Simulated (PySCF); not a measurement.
**SiS: geometry relaxation**

- system: SiS (silylene, thioxo-), SMILES [Si-]#[S+]
- method: HF/def2-SVP, RHF (PySCF 2.14.0)

Figures and captions count atoms from 1; the log counts them from 0 in places.

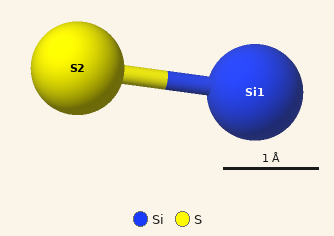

Figure 1. The input geometry (ball-and-stick view, seen at a tilt; atoms are numbered from 1 in the order of the input).

**Input (calc.py)**
```python
from pyscf import gto, scf, symm
from pyscf import df
from pyscf.hessian import thermo
from pyscf.geomopt.geometric_solver import kernel as optimise

mol = gto.Mole()
mol.atom = '''
Si     0.000000     0.000000    -1.822945
S      0.000000     0.000000     1.822945
'''
mol.verbose = 3
mol.unit = 'bohr'
mol.charge = 0
mol.max_memory = 1860
mol.basis = 'def2-svp'
mol.spin = 0
mol.build()

mf = scf.RHF(mol)
mf = mf.density_fit(auxbasis=df.aug_etb(mol, beta=2.0))
mf.conv_tol = 1e-10
converged, mol_eq = optimise(mf, maxsteps=60, convergence_set='GAU_TIGHT')
print('converged:', converged)
print(mol_eq.tostring())

mf.reset(mol_eq)
mol = mol_eq
mf.kernel()
if not mf.converged:
    mf = mf.newton().run(mf.mo_coeff, mf.mo_occ)
energy = mf.e_tot
print('E(%s) = %.9f' % ('HF', energy))
hess = mf.Hessian().kernel()
modes = thermo.harmonic_analysis(mol, hess)
thermo.dump_normal_mode(mol, modes)
symm.geom.TOLERANCE = 1e-3  # for the symmetry number
th = thermo.thermo(mf, modes['freq_au'], 298.15, 101325)
thermo.dump_thermo(mol, th)
```

Machine: 1 thread of Arm Neoverse V1, 24 GiB of memory available, shared host.

Run as:
```bash
OMP_NUM_THREADS=1 python calc.py
```

**The program's output**
```
#|     Arguments passed to driver run_optimizer():      |#
convergence_set           GAU_TIGHT
customengine              <pyscf.geomopt.geometric_solver.PySCFEngine object>
maxiter                   60
----------------------------------------------------------
Custom engine selected.
Bonds will be generated from interatomic distances less than 1.20 times sum of covalent radii
6 internal coordinates being used (instead of 6 Cartesians)
Internal coordinate system (atoms numbered from 1):
Distance 1-2
Translation-X 1-2
Translation-Y 1-2
Translation-Z 1-2
Rotation-A 1-2
Rotation-B 1-2
Rotation-C 1-2
<class 'geometric.internal.Distance'> : 1
<class 'geometric.internal.TranslationX'> : 1
<class 'geometric.internal.TranslationY'> : 1
<class 'geometric.internal.TranslationZ'> : 1
<class 'geometric.internal.RotationA'> : 1
<class 'geometric.internal.RotationB'> : 1
<class 'geometric.internal.RotationC'> : 1
> ===== Optimization Info: ====
> Job type: Energy minimization
> Maximum number of optimization cycles: 60
> Initial / maximum trust radius (Angstrom): 0.100 / 0.300
> Convergence Criteria:
> Will converge when all 5 criteria are reached:
>  |Delta-E| < 1.00e-06
>  RMS-Grad  < 1.00e-05
>  Max-Grad  < 1.50e-05
>  RMS-Disp  < 4.00e-05
>  Max-Disp  < 6.00e-05
> === End Optimization Info ===

Geometry optimization cycle 1
Cartesian coordinates (Angstrom)
 Atom        New coordinates             dX        dY        dZ
  Si   0.000000   0.000000  -0.964661    0.000000  0.000000  0.000000
   S   0.000000   0.000000   0.964661    0.000000  0.000000  0.000000
converged SCF energy = -686.257901750885
--------------- DFRHF_Scanner gradients ---------------
         x                y                z
0 Si     0.0000000000     0.0000000000    -0.0100040370
1 S     0.0000000000     0.0000000000     0.0100040370
----------------------------------------------
cycle 1: E = -686.257901751  dE = -686.258  norm(grad) = 0.0141478
Step    0 : Gradient = 1.000e-02/1.000e-02 (rms/max) Energy = -686.2579017509
Hessian Eigenvalues: 5.00000e-02 5.00000e-02 5.00000e-02 ... 5.00000e-02 5.00000e-02 4.41386e-01

Geometry optimization cycle 2
Cartesian coordinates (Angstrom)
 Atom        New coordinates             dX        dY        dZ
  Si  -0.000000  -0.000000  -0.958664   -0.000000 -0.000000  0.005997
   S  -0.000000  -0.000000   0.958664   -0.000000 -0.000000 -0.005997
converged SCF energy = -686.258032834427
--------------- DFRHF_Scanner gradients ---------------
         x                y                z
0 Si    -0.0000000000    -0.0000000000    -0.0014894473
1 S    -0.0000000000     0.0000000000     0.0014894473
----------------------------------------------
cycle 2: E = -686.258032834  dE = -0.000131084  norm(grad) = 0.0021064
Step    1 : Displace = 5.997e-03/5.997e-03 (rms/max) Trust = 1.000e-01 (=) Grad = 1.489e-03/1.489e-03 (rms/max) E (change) = -686.2580328344 (-1.311e-04) Quality = 1.156
Hessian Eigenvalues: 5.00000e-02 5.00000e-02 5.00000e-02 ... 5.00000e-02 5.00000e-02 3.75671e-01

Geometry optimization cycle 3
Cartesian coordinates (Angstrom)
 Atom        New coordinates             dX        dY        dZ
  Si  -0.000000  -0.000000  -0.957615    0.000000  0.000000  0.001049
   S   0.000000  -0.000000   0.957615    0.000000 -0.000000 -0.001049
converged SCF energy = -686.25803570079
--------------- DFRHF_Scanner gradients ---------------
         x                y                z
0 Si     0.0000000000     0.0000000000     0.0000459040
1 S     0.0000000000     0.0000000000    -0.0000459040
----------------------------------------------
cycle 3: E = -686.258035701  dE = -2.86636e-06  norm(grad) = 6.49181e-05
Step    2 : Displace = 1.049e-03/1.049e-03 (rms/max) Trust = 1.414e-01 (+) Grad = 4.590e-05/4.590e-05 (rms/max) E (change) = -686.2580357008 (-2.866e-06) Quality = 0.971
Hessian Eigenvalues: 5.00000e-02 5.00000e-02 5.00000e-02 ... 5.00000e-02 5.00000e-02 3.87249e-01

Geometry optimization cycle 4
Cartesian coordinates (Angstrom)
 Atom        New coordinates             dX        dY        dZ
  Si  -0.000000  -0.000000  -0.957646   -0.000000 -0.000000 -0.000031
   S   0.000000  -0.000000   0.957646   -0.000000 -0.000000  0.000031
converged SCF energy = -686.258035703491
--------------- DFRHF_Scanner gradients ---------------
         x                y                z
0 Si     0.0000000000    -0.0000000000    -0.0000004276
1 S     0.0000000000    -0.0000000000     0.0000004276
----------------------------------------------
cycle 4: E = -686.258035703  dE = -2.70086e-09  norm(grad) = 6.04704e-07
```

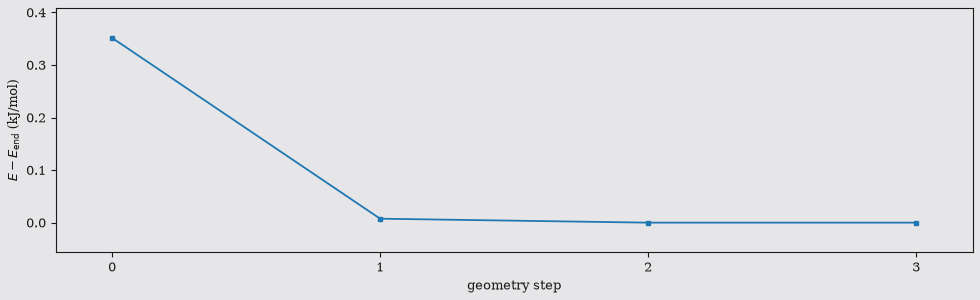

Figure 2. Progress of the relaxation, step by step (steps are counted from 0). After 3 geometry steps the energy has fallen by 0.35 kJ/mol. Largest force component: 0.51 eV/Å at the start, under 0.0001 eV/Å at the end. The largest moves after the best rigid fit, 0.007 Å, are those of Si1 and S2. Largest moves by element: Si 0.007 Å, S 0.007 Å. Among the contacts that change: Si1–S2 1.929 → 1.915 Å. (Atoms are counted from 1 in the order of the input.)

```
Step    3 : Displace = 3.136e-05/3.136e-05 (rms/max) Trust = 2.000e-01 (+) Grad = 4.276e-07/4.276e-07 (rms/max) E (change) = -686.2580357035 (-2.701e-09) Quality = 0.993
Hessian Eigenvalues: 5.00000e-02 5.00000e-02 5.00000e-02 ... 5.00000e-02 5.00000e-02 3.87249e-01
Converged! =D

converged: True
Si         -0.00000000       -0.00000000       -0.95764637
S           0.00000000       -0.00000000        0.95764637
converged SCF energy = -686.258035703491
E(HF) = -686.258035703
Mode                                 0
Irrep
Freq [cm^-1]                      828.4972
Reduced mass [au]                  29.8109
Force const [Dyne/A]               12.0561
Char temp [K]                    1192.0231
Normal mode                   x     y     z
       0  Si                 0.00 -0.00  0.14
       1   S                -0.00  0.00 -0.12
temperature 298.1500 [K]
pressure 101325.00 [Pa]
Rotational constants [GHz] inf 9.20256 9.20256
Symmetry number 1
Zero-point energy (ZPE) 0.00189 [Eh]   4955.514 [J/mol]
                           tot       elec      trans        rot        vib
Entropy [J/mol/K]       223.096      0.000    159.839     62.482      0.775
Cv [J/mol/K]             23.317      0.000     12.472      8.314      2.531
Cp [J/mol/K]             31.632      0.000     20.786      8.314      2.531
Internal energy [J/mol]                      3718.434   2478.956   5140.792
Internal energy [Eh]   -686.25372  -686.25804
Enthalpy [J/mol]                             6197.391   2478.956   5140.792
Enthalpy [Eh]          -686.25277
Gibbs free energy [J/mol]                  -41458.703 -16149.971   4909.600
Gibbs free energy [Eh] -686.27811
```

**Trajectory as extended XYZ (Å, eV, eV/Å), 4 frames, from step=0 to step=3**
```
2
Properties=species:S:1:pos:R:3:forces:R:3 step=0 energy=-18674.02883
Si    0.0000    0.0000   -0.9647    0.0000   0.0000   0.5144
S     0.0000    0.0000    0.9647    0.0000   0.0000  -0.5144
2
Properties=species:S:1:pos:R:3:forces:R:3 step=1 energy=-18674.03240
Si    0.0000    0.0000   -0.9587    0.0000   0.0000   0.0766
S     0.0000    0.0000    0.9587    0.0000   0.0000  -0.0766
2
Properties=species:S:1:pos:R:3:forces:R:3 step=2 energy=-18674.03247
Si    0.0000    0.0000   -0.9576    0.0000   0.0000  -0.0024
S     0.0000    0.0000    0.9576    0.0000   0.0000   0.0024
2
Properties=species:S:1:pos:R:3:forces:R:3 step=3 energy=-18674.03247
Si    0.0000    0.0000   -0.9576    0.0000   0.0000   0.0000
S     0.0000    0.0000    0.9576    0.0000   0.0000   0.0000
```

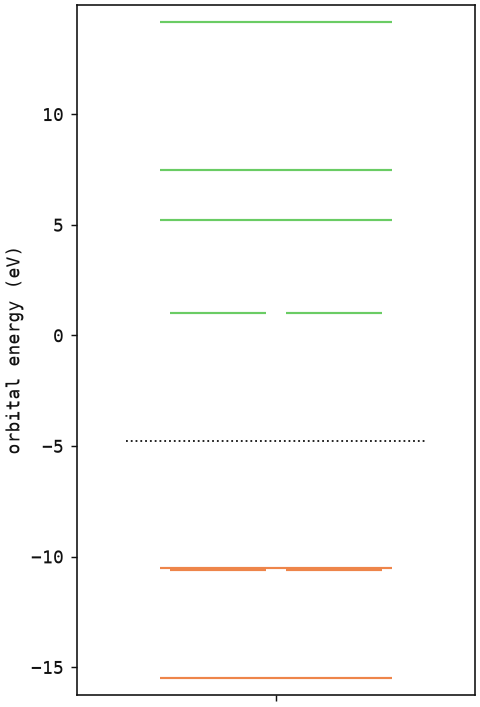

Figure 3. Orbital energies near the frontier; the dotted line parts filled from empty levels, and levels within 0.02 eV of each other stand side by side. Highest filled −10.54 eV, lowest empty 1.00 eV, 11.54 eV apart.

**Summary**

| quantity | value |
| --- | --- |
| outcome | converged |
| total energy | −686.258036 hartree |
| basis functions | 36 |
| HOMO | −10.54 eV |
| LUMO | 1.00 eV |
| zero-point energy | 0.001887 hartree |
| dipole moment | 2.01 D |
| wavenumbers, lowest and highest | 828 cm⁻¹ |
| wall time | 4.2 s |
| peak memory | 0.23 GiB |
